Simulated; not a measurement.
# What BaTiO3 (model cell, started as cubic perovskite with Ti in the octahedra) distorts into

Which phase does BaTiO3 (model cell, started as cubic perovskite with Ti in the octahedra) fall into along its unstable mode, and how much energy does it gain?

Program: an electronic-structure code. Level of theory: DFT PBEsol, scalar-relativistic, plane waves, PAW; PAW set soft_1. Results are calculated unless marked as measured.

**1. The structure**

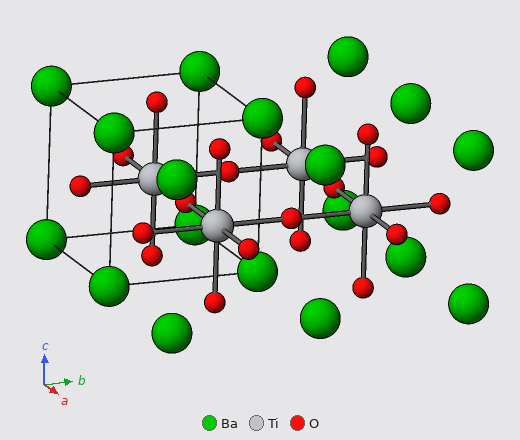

The starting structure, seen slightly off an axis (barium green, titanium light grey, oxygen red). 2×2×1 cells are drawn. Some periodic images of atoms are drawn too.

Coordinates:

```cif
data_structure
_symmetry_space_group_name_H-M 'P 1'
_symmetry_Int_Tables_number 1
_cell_length_a 3.9701
_cell_length_b 3.9701
_cell_length_c 3.9701
_cell_angle_alpha 90.000
_cell_angle_beta 90.000
_cell_angle_gamma 90.000
_cell_volume 62.58
loop_
_atom_site_label
_atom_site_type_symbol
_atom_site_fract_x
_atom_site_fract_y
_atom_site_fract_z
_atom_site_occupancy
Ba1 Ba 0.00000 0.00000 0.00000 1
Ti2 Ti 0.50000 0.50000 0.50000 1
O3 O 0.50000 0.50000 0.00000 1
O4 O 0.50000 0.00000 0.50000 1
O5 O 0.00000 0.50000 0.50000 1
```

**2. Response at finite wavevector**

The cell comes from relaxations at this level that are not shown. Stability and thermal properties need the whole zone. Linear response on a 4×4×4 q mesh gives force constants as far as a supercell of that size would, and the tensors from the zone-centre run are typed in so that the long-range dipole term is interpolated apart.

Contents of input.yaml:

```yaml
crystal:
  lattice:
    - [3.9701498195, 0.0, 0.0]
    - [0.0, 3.9701498195, 0.0]
    - [0.0, 0.0, 3.9701498195]
  atoms:
    - { symbol: Ba, position: [0.0, 0.0, 0.0] }
    - { symbol: Ti, position: [0.5, 0.5, 0.5] }
    - { symbol: O, position: [0.5, 0.5, 0.0] }
    - { symbol: O, position: [0.5, 0.0, 0.5] }
    - { symbol: O, position: [0.0, 0.5, 0.5] }
kpoints:
  mp_grid: { grid: [8, 8, 8] }
hamiltonian:
  xc: pbesol
  pseudopotentials: { kind: paw, paw: { folder: soft_1 }, xc_functional: pbe }
scf:
  occupations: { method: fixed }
output:
  eigenvalues: true
phonons:
  method: dfpt
  qmesh: [4, 4, 4]
  temperatures: { t_max: 1000, t_step: 50 }
  qpath:
    path:
      - [[0.0, 0.0, 0.0], [0.0, 0.5, 0.0], [0.5, 0.5, 0.0], [0.0, 0.0, 0.0], [0.5, 0.5, 0.5], [0.0, 0.5, 0.0]]
      - [[0.5, 0.5, 0.5], [0.5, 0.5, 0.0]]
    npoints: 10
  non_analytic_term:
    high_frequency_dielectric_tensor: [[6.7286, 0.0, 0.0], [0.0, 6.7286, 0.0], [0.0, 0.0, 6.7286]]
    born_effective_charges:
      - { species: Ba, tensor: [[2.7775, 0.0, 0.0], [0.0, 2.7775, 0.0], [0.0, 0.0, 2.7775]] }
      - { species: Ti, tensor: [[7.3419, 0.0, 0.0], [0.0, 7.3419, 0.0], [0.0, 0.0, 7.3419]] }
      - { species: O, tensor: [[-2.157, 0.0, 0.0], [0.0, -2.157, 0.0], [0.0, 0.0, -5.8054]] }
      - { species: O, tensor: [[-2.157, 0.0, 0.0], [0.0, -5.8054, 0.0], [0.0, 0.0, -2.157]] }
      - { species: O, tensor: [[-5.8054, 0.0, 0.0], [0.0, -2.157, 0.0], [0.0, 0.0, -2.157]] }
    source: "zone-centre run at this cell"
```

Command:

```bash
$ dft run input.yaml --threads 4 --pin off --max-ram 16384MiB --backend cpu --events-out ev --progress --plain --runs-dir out
```

Numbers of over 12 decimals in the logs are rounded to 6 here.

Output:

```text
Engine: dft, aarch64-unknown-linux-gnu
Pseudopotentials: kind: paw
Pseudopotential: Ba, paw, valence charge 10, recommended cutoff 420 eV (normal), soft_1/Ba.paw
Pseudopotential: Ti, paw, valence charge 12, recommended cutoff 420 eV (normal), soft_1/Ti.paw
Pseudopotential: O, paw, valence charge 6, recommended cutoff 420 eV (normal), soft_1/O.paw
Functional definition: PBEsol
  exchange = pbesol_x
  correlation = pbesol_c
Crystal: 5 atoms, lattice volume = 62.578 Å³
Basis set: ecut = 420 eV, 1237 PW (Γ), exchange–correlation on 54×54×54 points (8 copies of the dense FFT grid, shifted against one another)
Bands: 25, of which v1, the nominal top of the filled ones, is band 20 counted from 1 (19 counted from 0)
Symmetry: 48 space group operations
k-points: 35 of 512
Non-local potential: Ba, projectors of the file, l = 0: 3, l = 1: 2, l = 2: 2, l = 3: 2
Non-local potential: Ti, projectors of the file, l = 0: 3, l = 1: 2, l = 2: 3, l = 3: 1
Non-local potential: O, projectors of the file, l = 0: 2, l = 1: 2, l = 2: 1
PAW form: soft (Blöchl's): semilocal exchange-correlation on the pseudo side does not see the compensation charge
PAW frozen core: Ba, regenerated for the run's functional, and the local potential with it (the file was generated under x = pbe(κ = 0.804, μ = 0.219515), c = pbe(β = 0.066725))
PAW frozen core: Ti, regenerated for the run's functional, and the local potential with it (the file was generated under x = pbe(κ = 0.804, μ = 0.219515), c = pbe(β = 0.066725))
PAW frozen core: O, regenerated for the run's functional, and the local potential with it (the file was generated under x = pbe(κ = 0.804, μ = 0.219515), c = pbe(β = 0.066725))
PAW one-centre angular grid: Ba, 194 points (default); XC on 64 Gauss nodes
PAW one-centre angular grid: Ti, 590 points (default); XC on 64 Gauss nodes
PAW one-centre angular grid: O, 110 points (default); XC on 64 Gauss nodes
Initial density: superposition of atomic densities (chi_scale 0.1, normalization cell, long waves kept (reshape's long-wave potential 0.00 eV rms))
Initial wavefunctions: pseudopotential atomic-orbital guess
Functional: x = pbesol(κ = 0.804, μ = 0.123457), c = pbesol(β = 0.046)
SCF iter   1: F=—  HF=-10028.074330 eV  |F-HF|=—  |Δ(HF+E_count)|=         —  Δρ=5.64e-2  dr2=2.12e0  ethr=3.10e-3  ⟨swp⟩=4.6  Hψ=3362  notcnv=0  defer=80
preconditioner: auto → Resta (q_TF=auto, 2.532 Å⁻¹)  ε∞=5.9  [insulator: Δε(μ)=2.222 eV  Ē_g=11.632 eV  n_scr=18 (ndim 8)  ℏωp=25.7 eV  f_vac=0.000  ε∞_Penn≈5.9]
SCF iter   2: F=—  HF=-10027.687008 eV  |F-HF|=—  |Δ(HF+E_count)|=   3.87e-1  Δρ=2.34e-2  dr2=4.49e-1  ethr=3.10e-3  ⟨swp⟩=2.6  Hψ=1675  notcnv=0  defer=41
SCF iter   3: F=—  HF=-10027.628895 eV  |F-HF|=—  |Δ(HF+E_count)|=   5.81e-2  Δρ=8.75e-3  dr2=4.90e-2  ethr=1.12e-3  ⟨swp⟩=2.0  Hψ=1435  notcnv=0  defer=72
SCF iter   4: F=—  HF=-10027.632284 eV  |F-HF|=—  |Δ(HF+E_count)|=   3.39e-3  Δρ=9.79e-3  dr2=5.97e-2  ethr=1.23e-4  ⟨swp⟩=2.4  Hψ=1655  notcnv=0  defer=75
SCF iter   5: F=—  HF=-10027.621994 eV  |F-HF|=—  |Δ(HF+E_count)|=   1.03e-2  Δρ=1.41e-3  dr2=9.00e-4  ethr=1.23e-4  ⟨swp⟩=2.0  Hψ=1335  notcnv=0  defer=80
SCF iter   6: F=—  HF=-10027.622450 eV  |F-HF|=—  |Δ(HF+E_count)|=   4.56e-4  Δρ=1.87e-4  dr2=2.13e-5  ethr=2.25e-6  ⟨swp⟩=2.1  Hψ=1421  notcnv=0  defer=97
SCF iter   7: F=—  HF=-10027.622461 eV  |F-HF|=—  |Δ(HF+E_count)|=   1.07e-5  Δρ=6.04e-5  dr2=2.00e-6  ethr=5.31e-8  ⟨swp⟩=2.0  Hψ=1357  notcnv=0  defer=39
SCF iter   8: F=—  HF=-10027.622460 eV  |F-HF|=—  |Δ(HF+E_count)|=   2.87e-7  Δρ=9.33e-6  dr2=4.91e-8  ethr=5.01e-9  ⟨swp⟩=2.3  Hψ=1336  notcnv=0  defer=36
SCF iter   9: F=—  HF=-10027.622460 eV  |F-HF|=—  |Δ(HF+E_count)|=   2.27e-8  Δρ=1.96e-6  dr2=2.82e-9  ethr=1.23e-10  ⟨swp⟩=2.1  Hψ=1452  notcnv=0  defer=36
SCF iter  10: F=—  HF=-10027.622460 eV  |F-HF|=—  |Δ(HF+E_count)|=  3.87e-10  Δρ=4.08e-7  dr2=1.06e-10  ethr=7.05e-12  ⟨swp⟩=2.6  Hψ=1479  notcnv=0  defer=36
SCF iter  11: F=-10027.622460 eV  HF=-10027.622460 eV  |F-HF|=0.00e0  |Δ(HF+E_count)|=  3.64e-12  Δρ=6.69e-8  dr2=2.64e-12  ethr=1.00e-12  ⟨swp⟩=10.7  Hψ=5077  notcnv=0
SCF 1 converged in 11 iterations: F = -10027.622460 eV  dr2 = 2.64e-12
  greatest PAW one-centre occupation: 0.998 electrons in one spin orbital (limit 2), on the Ti atom at site 1 (counted from 0), in its partial waves of l = 0
NSCF: frozen V_eff on 35 k-points
NSCF: frozen V_eff on 125 k-points
DFPT response loops at q = (0, 0, 0) (fractional): preconditioner auto → none (the input reference at scf.mixing.eps_inf says where Resta's filter doesn't serve); β = 0.50; Broyden in place of MSR1
NSCF: frozen V_eff on 400 k-points
DFPT response loops at q = (0, 0, 0.25) (fractional): preconditioner auto → Resta (q_TF=auto, 2.532 Å⁻¹)  ε∞=5.7 (no band partly filled); β = 1.00, the filter's whole step (`scf.mixing.beta` (0.50) is not read by the response loops at its default; to damp them type it under 1.00, their step now; it binds the ground state too); Broyden in place of MSR1
NSCF: frozen V_eff on 250 k-points
DFPT response loops at q = (0, 0, -0.5) (fractional): mixed as the last ones told, above
NSCF: frozen V_eff on 640 k-points
DFPT response loops at q = (0, 0.25, 0.25) (fractional): mixed as the last ones told, above
NSCF: frozen V_eff on 400 k-points
DFPT response loops at q = (0, 0.25, -0.5) (fractional): mixed as the last ones told, above
NSCF: frozen V_eff on 250 k-points
DFPT response loops at q = (0, -0.5, -0.5) (fractional): mixed as the last ones told, above
NSCF: frozen V_eff on 1024 k-points
DFPT response loops at q = (0.25, 0.25, 0.25) (fractional): mixed as the last ones told, above
NSCF: frozen V_eff on 640 k-points
DFPT response loops at q = (0.25, 0.25, -0.5) (fractional): mixed as the last ones told, above
NSCF: frozen V_eff on 400 k-points
DFPT response loops at q = (0.25, -0.5, -0.5) (fractional): mixed as the last ones told, above
NSCF: frozen V_eff on 250 k-points
DFPT response loops at q = (-0.5, -0.5, -0.5) (fractional): mixed as the last ones told, above
SCF converged after 11 iterations
Free energy (F): -10027.622460 eV
Harris-Foulkes:  -10027.622460 eV  (|F-HF|=0.00e0)
Internal energy: -10027.622460 eV  (E = F + TS)
E sigma→0 (E₀):  -10027.622460 eV
Fermi energy:    10.471432 eV
--- Per-component energies (eV) ---
  E_band       = -131.058695
  E_kinetic    = 945.867596
  E_local      = -2139.799686  (includes V_loc(G=0)·N_el)
  E_nonlocal   = 310.760499
  E_hartree    = 821.911242
  E_xc         = -527.765352
  E_vxc        = -550.532329  (∫ρ·V_xc dr)
  E_paw        = -6595.139449  (= ΣΔE_a)
  E_vpaw       = -341.179415  (= ΣTr[D̂ρ^β])
  E_aug_tail   = 0.002221  (compensation charges beyond the density's cutoff)
  E_ewald      = -2843.856218
  E_core_change = 0.396686  (= ΣΔE_core)
  E_smearing   = -0.000000  (= −TS)
  E_closure    = -0.000000  (closes the sum)
  Σ components = -10027.622460   (vs F -10027.622460, Δ=0.00e0)
--- Band table (eV; the first three rows and the last of 35) ---
  k-point 0: bands = [... 16 lower, 9.3053, 10.4000, 10.4000, 10.4000, 12.2916, 12.2916, 12.2916, 14.6519, ... 1 higher]
  k-point 1: bands = [... 16 lower, 9.1666, 9.9915, 10.2784, 10.2784, 12.3116, 12.6274, 12.6274, 14.6536, ... 1 higher]
  k-point 2: bands = [... 16 lower, 8.8657, 9.2606, 10.0533, 10.0533, 12.3609, 13.3059, 13.3059, 14.6564, ... 1 higher]
  k-point 34: bands = [... 16 lower, 8.1407, 10.4714, 10.4714, 10.4714, 14.8521, 14.8521, 14.8521, 17.3389, ... 1 higher]
--- Phonons (Γ-DFPT): 4 representative perturbations + reference (Σ response iterations 12) ---
  ASR residual: 1.170e-4 → 0.000e0 eV/Å²; symmetrization residual: 4.756e-6 eV/Å²
  ASR residual per site (eV/Å²): 1.70e-5 9.22e-5 1.17e-4 1.17e-4 1.17e-4
  Γ frequencies (cm⁻¹): -187.83 -187.83 -187.83 0.00 0.00 0.00 172.22 172.22 172.22 280.11 280.11 280.11 466.98 466.98 466.98
--- Phonons (arbitrary-q DFPT): 10 irreducible q on the 4×4×4 mesh ---
  q = [0.0000, 0.0000, 0.0000] (star 1, of the zone-centre solve; hermiticity 1.54e-6, symmetrization 4.66e-13): -187.83 -187.83 -187.83 -0.00 -0.00 -0.00 172.22 172.22 172.22 280.11 280.11 280.11 466.98 466.98 466.98
  q = [0.0000, 0.0000, 0.2500] (star 6, 9 solved perturbations in 1560 linear systems a pass and spin channel, the states on 200 of 512 k-point pairs; hermiticity 1.71e-7, symmetrization 4.98e-14): -164.86 -164.86 83.58 83.58 116.94 181.23 181.23 227.57 303.64 303.65 303.65 453.41 453.41 482.96 664.63
  q = [0.0000, 0.0000, -0.5000] (star 3, 9 solved perturbations in 975 linear systems a pass and spin channel, the states on 125 of 512 k-point pairs; hermiticity 2.56e-7, symmetrization 2.04e-13): -149.96 -149.96 107.84 107.84 151.01 197.43 197.43 275.87 322.03 332.51 332.51 434.18 434.18 520.93 657.61
  q = [0.0000, 0.2500, 0.2500] (star 12, 9 solved perturbations in 2460 linear systems a pass and spin channel, the states on 320 of 512 k-point pairs; hermiticity 5.47e-7, symmetrization 1.82e-14): -144.32 83.30 102.25 121.28 210.14 216.97 242.66 256.29 285.11 317.67 351.79 437.60 457.15 481.50 687.98
  q = [0.0000, 0.2500, -0.5000] (star 12, 15 solved perturbations on 200 of 512 k-point pairs; hermiticity 3.58e-7, symmetrization 3.56e-14): -132.14 106.93 107.37 109.27 237.25 249.71 255.77 288.66 308.58 339.38 394.42 412.94 438.82 499.44 693.02
  q = [0.0000, -0.5000, -0.5000] (star 3, 9 solved perturbations in 975 linear systems a pass and spin channel, the states on 125 of 512 k-point pairs; hermiticity 3.88e-7, symmetrization 2.60e-14): -122.97 106.89 107.84 107.84 202.14 279.05 279.05 346.03 346.03 353.51 397.61 440.22 440.22 463.54 714.25
  q = [0.2500, 0.2500, 0.2500] (star 8, 4 solved perturbations in 1376 linear systems a pass and spin channel, the states on 512 of 512 k-point pairs; hermiticity 3.09e-7, symmetrization 2.85e-13): 102.37 102.37 109.58 210.56 210.56 242.96 247.53 247.53 288.36 364.50 364.50 442.36 442.36 472.01 710.89
  q = [0.2500, 0.2500, -0.5000] (star 12, 9 solved perturbations in 2460 linear systems a pass and spin channel, the states on 320 of 512 k-point pairs; hermiticity 2.13e-7, symmetrization 2.08e-13): 106.56 109.66 120.27 219.19 228.86 231.19 231.37 290.54 352.54 376.37 397.94 416.74 427.64 478.13 719.65
  q = [0.2500, -0.5000, -0.5000] (star 6, 9 solved perturbations in 1560 linear systems a pass and spin channel, the states on 200 of 512 k-point pairs; hermiticity 1.86e-7, symmetrization 1.42e-13): 119.88 120.01 120.01 190.63 224.41 224.41 244.08 378.38 378.38 380.58 386.82 430.45 430.45 443.04 735.55
  q = [-0.5000, -0.5000, -0.5000] (star 1, 4 solved perturbations in 350 linear systems a pass and spin channel, the states on 125 of 512 k-point pairs; hermiticity 8.51e-8, symmetrization 1.16e-13): 131.50 131.50 131.50 177.83 177.83 177.83 361.60 361.60 396.66 396.66 396.66 420.29 420.29 420.29 749.35
  sum rule: each row above includes the acoustic sum rule's correction from the zone centre's row sums; it moved no ω² by more than (1.41 cm⁻¹)²
  mesh force constants: q→R imaginary residual 2.40e-18; ASR residual 1.170e-4 → 0.000e0 eV/Å²; symmetrization residual 7.105e-15 eV/Å²
  interpolated dispersion: 63 rows × 15 modes
  density of states and harmonic sums: on the 16×16×16 q-mesh, interpolated from the force constants of a 4×4×4 supercell (with the dipole–dipole term of supplied tensors)
  largest difference from the sums on the solved wave vectors: F 5.51e-2 eV, S 7.07e-5 and C_V 2.07e-5 eV/K
  zero-point energy: 0.273456 eV/cell   skipped modes (ω ≤ 0): 121, of them read as no rigid motion or as one in doubt: 118 (6.157e-1 modes/cell left out, lowest -187.83 cm⁻¹)   left out of the sums: 4.11e-2 of the cell's modes: C_V's classical limit lies that fraction below 3 k_B per atom; for a crystal, a wire or a layer, F and S can be off by more, and a phonons.interpolated_qmesh denser along its periods is the remedy for the sampling
```

Wall time 12 min (4 threads of Arm Neoverse V1, shared host); peak memory 2.2 GiB.

Numbers from this step:

| Property | Result |
| --- | --- |
| gap on the k-mesh | 1.820 eV |
| volume per atom | 12.52 Å³ |
| sum-rule residual before enforcement | 1.17e-4 eV/Å² |
| lowest frequency on the path | -187.8 cm⁻¹ |
| point group | m-3m |
| highest frequency on the path or at a solved wavevector | 749.4 cm⁻¹ |
| highest optical mode at the zone centre (no LO-TO term) | 467.0 cm⁻¹ |
| lowest optical zone-centre mode | -187.8 cm⁻¹ |
| lowest mode on the q mesh (acoustic modes at Γ apart) | -187.8 cm⁻¹ |

Frequencies (cm⁻¹) solved at each irreducible wavevector; negative means imaginary. Frequencies by wavevector, by row:

```tsv
q in reciprocal lattice units	star	mode 1	mode 2	mode 3	mode 4	mode 13	mode 14	mode 15
0 0 0	1	-187.8	-187.8	-187.8	0	467	467	467
0 0 0.25	6	-164.9	-164.9	83.6	83.6	453.4	483	664.6
0 0 -0.5	3	-150	-150	107.8	107.8	434.2	520.9	657.6
0 0.25 0.25	12	-144.3	83.3	102.2	121.3	457.1	481.5	688
0 0.25 -0.5	12	-132.1	106.9	107.4	109.3	438.8	499.4	693
0 -0.5 -0.5	3	-123	106.9	107.8	107.8	440.2	463.5	714.2
0.25 0.25 0.25	8	102.4	102.4	109.6	210.6	442.4	472	710.9
0.25 0.25 -0.5	12	106.6	109.7	120.3	219.2	427.6	478.1	719.6
0.25 -0.5 -0.5	6	119.9	120	120	190.6	430.4	443	735.5
-0.5 -0.5 -0.5	1	131.5	131.5	131.5	177.8	420.3	420.3	749.4
```

Interpolated from a 4×4×4 q mesh, with the LO-TO term (at Γ the limit along the path; where Γ stands inside the path, tables give the limit on arrival). The phonon branches at the labelled points (cm⁻¹):

```tsv
point	branch 1	branch 2	branch 3	branch 4	branch 12	branch 13	branch 14	branch 15
Γ	-188	-188	0	0	450	467	467	660
X	-150	-150	108	108	434	434	521	658
M	-123	107	108	108	440	440	464	714
Γ	-188	-188	0	0	450	467	467	660
R	132	132	132	178	420	420	420	749
X	-150	-150	108	108	434	434	521	658
jump to R	132	132	132	178	420	420	420	749
M	-123	107	108	108	440	440	464	714
```

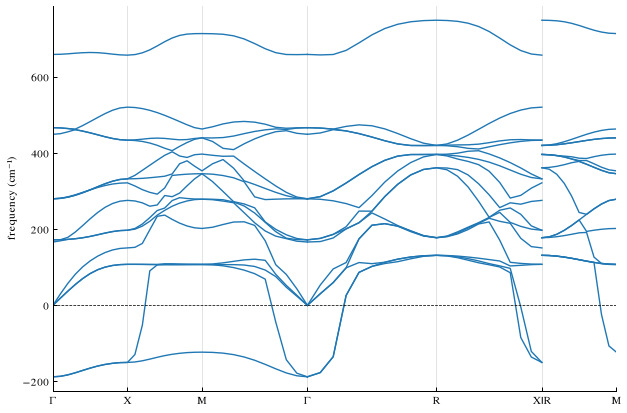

Phonon branches along the path.

Symmetry leaves 10 wavevectors to solve. The lowest mode among them, the acoustic zeros apart, lies at Γ and is imaginary, 187.8i cm⁻¹, so the energy falls along it.

**3. The mode frozen in, largest atomic shift 0 Å**

The mode followed lies at Γ with frequency 187.8i cm⁻¹ and is 3-fold degenerate, the softest among the wavevectors solved. At small amplitude the distorted cell has space group no. 38 by a symmetry search on the positions. The undistorted cell that holds it gives the zero of energy on the same k mesh.

input.yaml, the sections that differ from step 2:

```yaml
scf:
  occupations: { method: gaussian, width: 0.02 }
output:
  forces: true
  stress: true
  eigenvalues: true
# crystal, kpoints, hamiltonian: as in step 2
# phonons: removed
```

Output:

```text
[...]
Crystal: 5 atoms, lattice volume = 62.578 Å³
Basis set: ecut = 420 eV, 1237 PW (Γ), exchange–correlation on 54×54×54 points (8 copies of the dense FFT grid, shifted against one another)
Bands: 25, of which v1, the nominal top of the filled ones, is band 20 counted from 1 (19 counted from 0)
Symmetry: 48 space group operations
[...]
k-points: 35 of 512
[...]
k-point 0: bands = [... 16 lower, 9.3053, 10.3999, 10.3999, 10.3999, 12.2916, 12.2916, 12.2916, 14.6518, ... 1 higher]
  k-point 1: bands = [... 16 lower, 9.1665, 9.9915, 10.2784, 10.2784, 12.3116, 12.6274, 12.6274, 14.6535, ... 1 higher]
  k-point 2: bands = [... 16 lower, 8.8657, 9.2606, 10.0533, 10.0533, 12.3608, 13.3058, 13.3058, 14.6563, ... 1 higher]
  k-point 34: bands = [... 16 lower, 8.1407, 10.4714, 10.4714, 10.4714, 14.8520, 14.8520, 14.8520, 17.3389, ... 1 higher]
[key lines of the parts left out:]
SCF converged after 8 iterations
Free energy (F): -10027.622460 eV
Fermi energy:    11.381495 eV
P = ⅓ Tr σ = 0.0036 GPa (0.036 kbar)
```

Wall time 1.3 s (4 threads); peak memory 0.39 GiB.

This step gave:

```
pressure                         : 0.003630 GPa
energy from the undistorted cell : 0 meV/atom
```

At this level the gap is 1.82 eV on the k-mesh of the self-consistent run, which can miss the band edges.

**4. The mode frozen in, largest atomic shift 0.08 Å**

The atoms are moved along the unstable eigenvector, the largest shift by 0.08 Å, with the cell fixed.

input.yaml, the sections that differ from step 3:

```yaml
crystal:
  lattice:
    - [3.9701498195, 0.0, 0.0]
    - [0.0, 3.9701498195, 0.0]
    - [0.0, 0.0, 3.9701498195]
  atoms:
    - { symbol: Ba, position: [0.0, -0.0001810755, -0.0001810755] }
    - { symbol: Ti, position: [0.5, 0.4881904797, 0.4881904797] }
    - { symbol: O, position: [0.5, 0.5095796216, 0.0177276165] }
    - { symbol: O, position: [0.5, 0.0177276165, 0.5095796216] }
    - { symbol: O, position: [0.0, 0.5095796216, 0.5095796216] }
# kpoints, hamiltonian, scf, output: as in step 3
```

Output:

```text
[...]
Crystal: 5 atoms, lattice volume = 62.578 Å³
Basis set: ecut = 420 eV, 1237 PW (Γ), exchange–correlation on 54×54×54 points (8 copies of the dense FFT grid, shifted against one another)
Bands: 25, of which v1, the nominal top of the filled ones, is band 20 counted from 1 (19 counted from 0)
Symmetry: 4 space group operations
[...]
k-points: 105 of 512 (time reversal used)
[...]
--- Band table (eV; the first three rows and the last of 105) ---
  k-point 0: bands = [... 16 lower, 9.2843, 10.1695, 10.1760, 10.2412, 12.5506, 12.6511, 12.7716, 14.8926]
  k-point 1: bands = [... 16 lower, 9.1779, 9.8622, 10.0822, 10.1694, 12.6093, 12.9019, 12.9839, 14.9162]
  k-point 2: bands = [... 16 lower, 8.9048, 9.2670, 9.8919, 9.9818, 12.6582, 13.5195, 13.5411, 14.9181]
  k-point 104: bands = [... 16 lower, 8.1650, 10.3867, 10.4551, 10.4683, 14.9281, 14.9904, 15.0109, 17.2044]
[key lines of the parts left out:]
SCF converged after 7 iterations
Free energy (F): -10027.633985 eV
Fermi energy:    11.509443 eV
P = ⅓ Tr σ = 1.8021 GPa (18.021 kbar)
```

Elapsed: 5 s, on 4 threads; peak memory 0.49 GiB.

This step gave:

```yaml
pressure: 1.802 GPa
gap_on_the_k_mesh: 2.082 eV
energy_from_the_undistorted_cell: -2.305 meV/atom
```

The energy, extrapolated to zero smearing, is -2.31 meV/atom against the undistorted cell.

The run ends at a pressure of 1.80 GPa, with forces up to 0.13 eV/Å.

(Part 1 of 3 ends here.)

[Logs are printed without paths, hosts, clocks, repeated set-up lines and the standing remarks that a program may print on its own settings, such as how far it seeks lower states.]

[Hosts, paths, dates, database ids (printed as entryN), source tags and the programs' standing remarks are cut or masked in the printed files.]
